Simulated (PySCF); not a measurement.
# MgAt (doublet): what the fields show

```xyz
2

Mg    0.0000    0.0000   -2.4313
At    0.0000    0.0000    0.2777
```

Core potentials replace the inner electrons of At.

Theory: PBE0/def2-SVP, non-relativistic Hamiltonian with scalar-relativistic core potentials where named, at a bond length of 2.709 Å (PySCF).

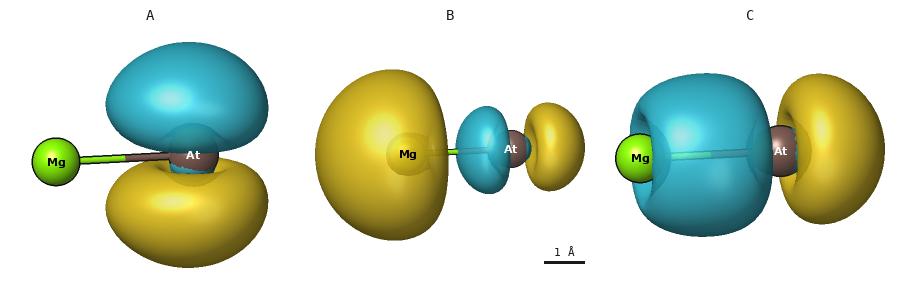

Figure 1. Three frontier β-spin orbitals, each drawn at the value that holds 80 % of its norm (yellow and cyan are the two phases), in no order; of a degenerate pair one member is drawn.

**Label each orbital by symmetry, say whether it is occupied, and order them by energy.**

Orbital C: σ, occupied in this spin, −8.17 eV; mainly on At (70 %).
Orbital A: π, occupied in this spin, −6.82 eV; mainly on At (95 %).
Orbital B: σ, empty in this spin, −3.00 eV; mainly on Mg (85 %).

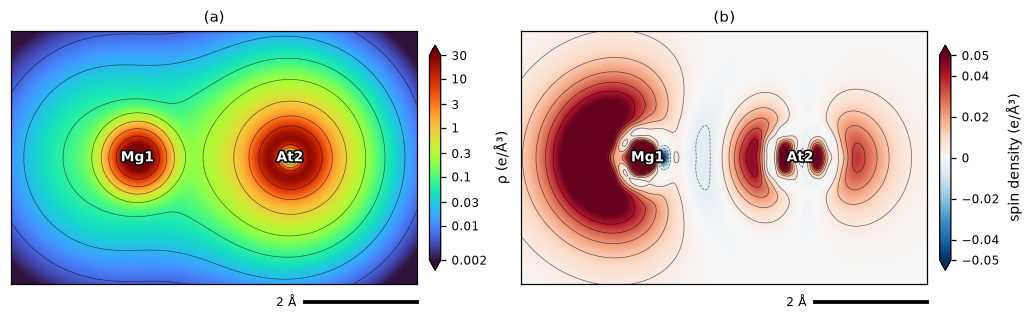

Figure 2. (a) electron density; (b) spin density on a plane that holds the molecular axis.

**What do the fields say about this system?**

The section cuts through Mg and At sites. Mg–At (2.71 Å): the density is about 0.35 e/Å³ at the midpoint. The unpaired spin (1 electron) lies mostly on Mg1 (about 0.9) and At2 (about 0.1), in electrons by Hirshfeld's partition.

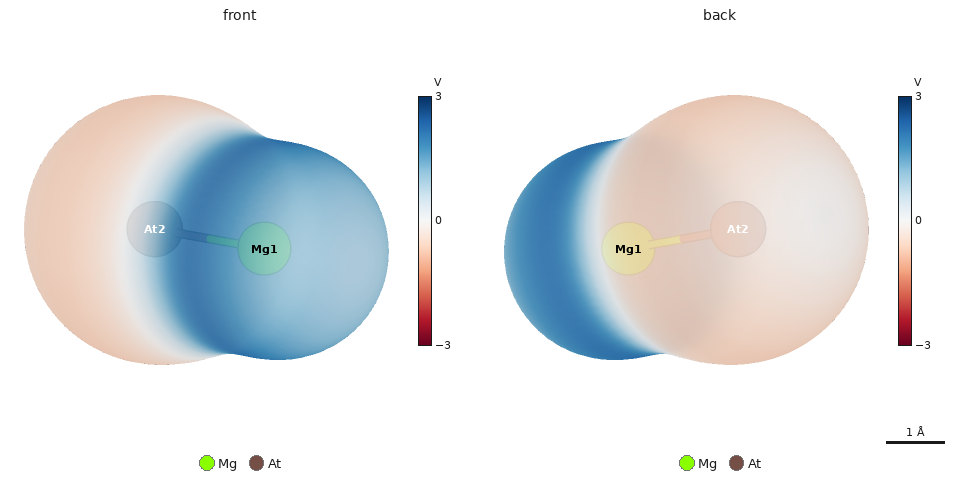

Figure 3. The electrostatic potential painted on the density surface at 0.002 e/bohr³, seen from the front and from behind; the colour scale runs from red (negative) to blue (positive).

**Where is the surface potential most negative and most positive?**

The most negative region (about −0.7 V, or −16 kcal/mol for a unit charge) lies over At2, the most positive (about +2.2 V, or +51 kcal/mol for a unit charge) over Mg1.
